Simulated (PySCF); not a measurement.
## Geometry relaxation of Si₂PH₆O

- system: Si₂PH₆O, multiplicity 2
- method: PBE0-D3(BJ)/def2-SVP geometry optimisation, gas phase (PySCF 2.14.0)

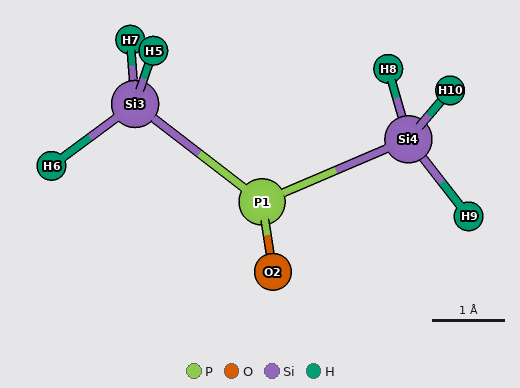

*The starting structure (ball-and-stick view, seen at a tilt; atoms are numbered from 1 in the order of the input).*

Bond lengths as drawn: H–Si 1.44 to 1.48 Å, O–P 1.46 Å and P–Si 2.27 to 2.28 Å.

### Input
```
{"job": {"xc": "PBE0", "basis": "def2-SVP", "d3": "d3bj", "grid": 2, "kind": "geom", "shake": 0.01}, "charge": 0, "multiplicity": 2}
P      0.324507     0.505979    -0.730826
O      1.471091     0.143355    -1.560842
Si    -1.341675    -1.014647    -1.060998
Si     1.062918     0.978991     1.359628
H     -0.887093    -2.358794    -0.651142
H     -1.653885    -0.988476    -2.480900
H     -2.417765    -0.546523    -0.218469
H     -0.171637     1.296994     2.104930
H      1.929877     2.129726     1.272914
H      1.725214    -0.172188     1.967180
```

The first line tells a small driver script what to run in PySCF; the rest is the geometry in Å.

Run on 1 CPU thread, shared host.

Launch command:
```bash
OMP_NUM_THREADS=1 python <driver script> task.json out
```

### The program's output
```
step   0  E = -998.31658064  max force = 0.067417
step   1  E = -998.32726750  max force = 0.007053
step   2  E = -998.32749270  max force = 0.003376
step   3  E = -998.32754719  max force = 0.000717
step   4  E = -998.32756332  max force = 0.000575
step   5  E = -998.32757043  max force = 0.000652
step   6  E = -998.32757434  max force = 0.000367
optimisation converged
```

### Trajectory as extended XYZ (Å, eV, eV/Å), 7 frames, from step=0 to step=6
```
10
Properties=species:S:1:pos:R:3:forces:R:3 step=0 energy=-27165.57785
P     0.3245    0.5060   -0.7308   -2.9150   0.9244   1.9925
O     1.4711    0.1434   -1.5608    3.4667  -0.9632  -2.6504
Si   -1.3417   -1.0147   -1.0610    0.8712   0.1807   0.5267
Si    1.0629    0.9790    1.3596   -1.1538  -0.4325  -0.1975
H    -0.8871   -2.3588   -0.6511    0.0495  -0.2982   0.0574
H    -1.6539   -0.9885   -2.4809   -0.1693   0.0620  -0.6554
H    -2.4178   -0.5465   -0.2185   -0.9077   0.1514   0.4597
H    -0.1716    1.2970    2.1049   -0.2006   0.1403   0.3502
H     1.9299    2.1297    1.2729    0.5929   0.6916  -0.1132
H     1.7252   -0.1722    1.9672    0.3660  -0.4565   0.2301
10
Properties=species:S:1:pos:R:3:forces:R:3 step=1 energy=-27165.86865
P     0.3845    0.5491   -0.8240   -0.3627   0.0900   0.2494
O     1.5807    0.1777   -1.6912    0.3187  -0.1072  -0.2312
Si   -1.2963   -0.9749   -0.9965    0.2206   0.0051  -0.0080
Si    0.9898    0.9407    1.3295   -0.1793  -0.0460  -0.0352
H    -0.8399   -2.3218   -0.5484    0.0129  -0.0431  -0.0008
H    -1.6583   -0.9993   -2.4348   -0.0684  -0.0352  -0.1084
H    -2.4345   -0.5222   -0.1593   -0.1320   0.0774   0.0917
H    -0.2407    1.2758    2.1049   -0.0400   0.0103  -0.0093
H     1.9090    2.1002    1.2911    0.1503   0.1145   0.0322
H     1.6474   -0.2509    1.9302    0.0800  -0.0658   0.0195
10
Properties=species:S:1:pos:R:3:forces:R:3 step=2 energy=-27165.87478
P     0.3840    0.5544   -0.8276   -0.1736   0.0551   0.1088
O     1.5854    0.1804   -1.6946    0.1551  -0.0532  -0.1064
Si   -1.2908   -0.9740   -0.9981    0.0481   0.0020  -0.0033
Si    0.9848    0.9415    1.3288   -0.0393   0.0012   0.0040
H    -0.8312   -2.3209   -0.5453   -0.0018   0.0006  -0.0071
H    -1.6705   -1.0134   -2.4382   -0.0190  -0.0137   0.0077
H    -2.4317   -0.5120   -0.1531   -0.0043   0.0141   0.0013
H    -0.2526    1.2754    2.0970   -0.0016   0.0013  -0.0145
H     1.9197    2.1012    1.3083    0.0186  -0.0127   0.0172
H     1.6445   -0.2581    1.9242    0.0177   0.0055  -0.0078
10
Properties=species:S:1:pos:R:3:forces:R:3 step=3 energy=-27165.87626
P     0.3842    0.5622   -0.8333   -0.0339   0.0221   0.0073
O     1.5906    0.1840   -1.6979    0.0369  -0.0109  -0.0185
Si   -1.2841   -0.9714   -0.9973   -0.0128  -0.0025   0.0052
Si    0.9782    0.9403    1.3263    0.0075   0.0041   0.0093
H    -0.8211   -2.3157   -0.5401    0.0002   0.0051  -0.0020
H    -1.6793   -1.0244   -2.4336   -0.0010  -0.0013   0.0162
H    -2.4218   -0.5032   -0.1482    0.0181  -0.0040  -0.0114
H    -0.2637    1.2740    2.0868    0.0021  -0.0003  -0.0043
H     1.9233    2.0936    1.3232   -0.0123  -0.0210   0.0041
H     1.6353   -0.2648    1.9154   -0.0048   0.0088  -0.0060
10
Properties=species:S:1:pos:R:3:forces:R:3 step=4 energy=-27165.87670
P     0.3850    0.5690   -0.8389    0.0244   0.0021  -0.0296
O     1.5950    0.1877   -1.7001   -0.0143   0.0082   0.0159
Si   -1.2791   -0.9689   -0.9960   -0.0187  -0.0053   0.0047
Si    0.9728    0.9384    1.3238    0.0114   0.0006   0.0069
H    -0.8116   -2.3103   -0.5351    0.0022   0.0032   0.0006
H    -1.6836   -1.0305   -2.4287    0.0021   0.0016   0.0055
H    -2.4128   -0.4983   -0.1438    0.0096  -0.0046  -0.0041
H    -0.2718    1.2730    2.0790    0.0010  -0.0004   0.0016
H     1.9237    2.0859    1.3326   -0.0093  -0.0064  -0.0003
H     1.6240   -0.2716    1.9087   -0.0085   0.0010  -0.0012
10
Properties=species:S:1:pos:R:3:forces:R:3 step=5 energy=-27165.87689
P     0.3863    0.5744   -0.8436    0.0335  -0.0068  -0.0293
O     1.5984    0.1917   -1.7016   -0.0256   0.0122   0.0205
Si   -1.2756   -0.9672   -0.9951   -0.0093  -0.0037   0.0015
Si    0.9688    0.9366    1.3221    0.0047  -0.0007   0.0028
H    -0.8033   -2.3060   -0.5320    0.0026   0.0006   0.0008
H    -1.6857   -1.0337   -2.4257    0.0009   0.0011  -0.0016
H    -2.4065   -0.4965   -0.1401    0.0009  -0.0020   0.0017
H    -0.2774    1.2728    2.0739    0.0000  -0.0001   0.0029
H     1.9235    2.0802    1.3389   -0.0020   0.0026  -0.0007
H     1.6131   -0.2778    1.9047   -0.0057  -0.0034   0.0014
10
Properties=species:S:1:pos:R:3:forces:R:3 step=6 energy=-27165.87700
P     0.3875    0.5785   -0.8470    0.0189  -0.0079  -0.0128
O     1.6011    0.1961   -1.7026   -0.0167   0.0083   0.0113
Si   -1.2728   -0.9662   -0.9951    0.0008  -0.0009  -0.0013
Si    0.9656    0.9352    1.3213   -0.0015  -0.0001  -0.0001
H    -0.7957   -2.3029   -0.5311    0.0016  -0.0007  -0.0003
H    -1.6867   -1.0353   -2.4243   -0.0004   0.0002  -0.0034
H    -2.4017   -0.4969   -0.1371   -0.0030   0.0001   0.0032
H    -0.2816    1.2737    2.0706   -0.0004   0.0002   0.0017
H     1.9235    2.0756    1.3439    0.0024   0.0041  -0.0001
H     1.6025   -0.2834    1.9030   -0.0017  -0.0033   0.0018
```

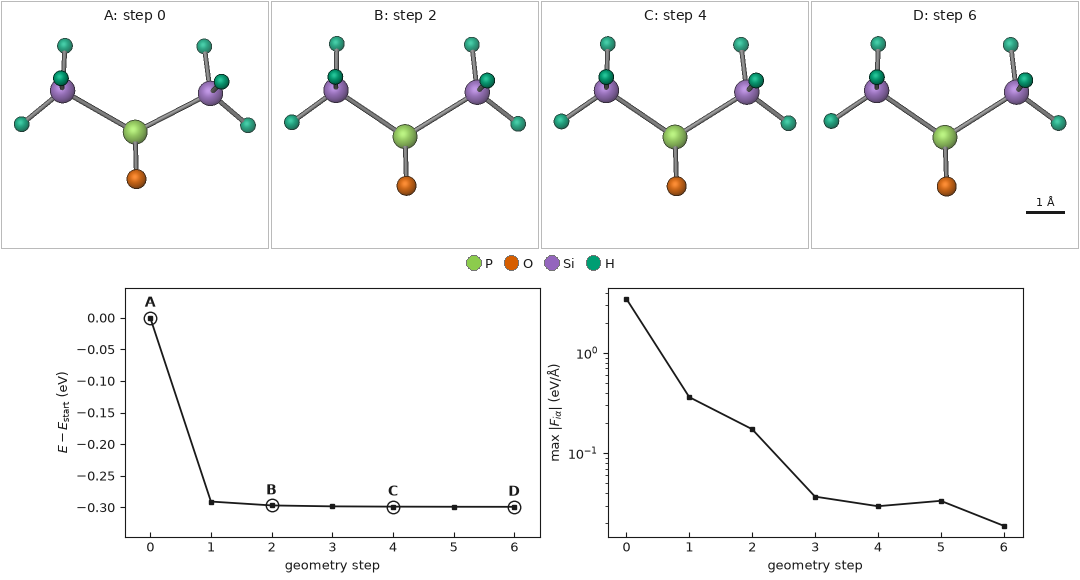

*Frames of the relaxation (ball-and-stick view, seen at a tilt) above the curves, on which the letters mark them (steps are counted from 0).*

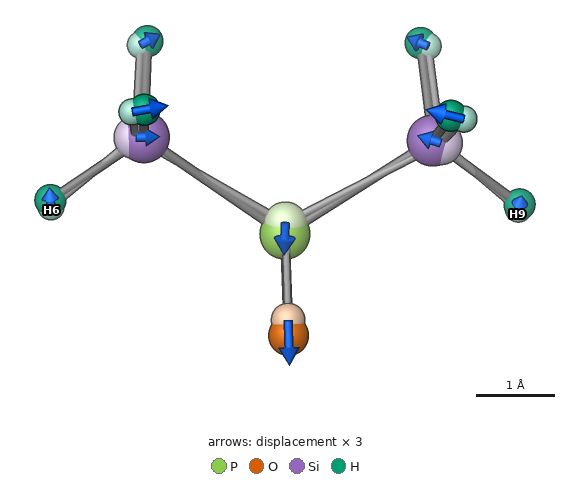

*Start (faint) and end (solid) with the displacements as blue arrows, magnified 3 times (ball-and-stick view, seen at a tilt). The two geometries are laid on each other by the best rigid fit.*

Over 6 geometry steps the energy falls by 0.299 eV. Largest force component: 3.5 eV/Å at the start, 0.019 eV/Å at the end. O2 moves most after the best rigid fit: 0.20 Å. By element the largest moves are O 0.20 Å, H 0.17 Å, P 0.15 Å, Si 0.11 Å. Among the contacts that change: P1–O2 1.461 → 1.533 Å, Si3–H7 1.445 → 1.494 Å, Si3–H6 1.454 → 1.490 Å, Si4–H10 1.460 → 1.493 Å. Among the angles that change: Si3–P1–Si4 120.7° → 110.8°, P1–Si3–H7 104.1° → 107.5°, H6–Si3–H7 113.8° → 110.8°. (Atoms are counted from 1 in the order of the input.)

### Summary

- outcome: converged
- total energy: −998.327574 hartree
- ⟨S²⟩: 0.756
- dipole moment: 3.00 D
- point group: Cs
- wall time: 40 s
- peak memory: 0.5 GiB

Hardware used: one thread of AMD EPYC 7R43. The machine was shared with other jobs.
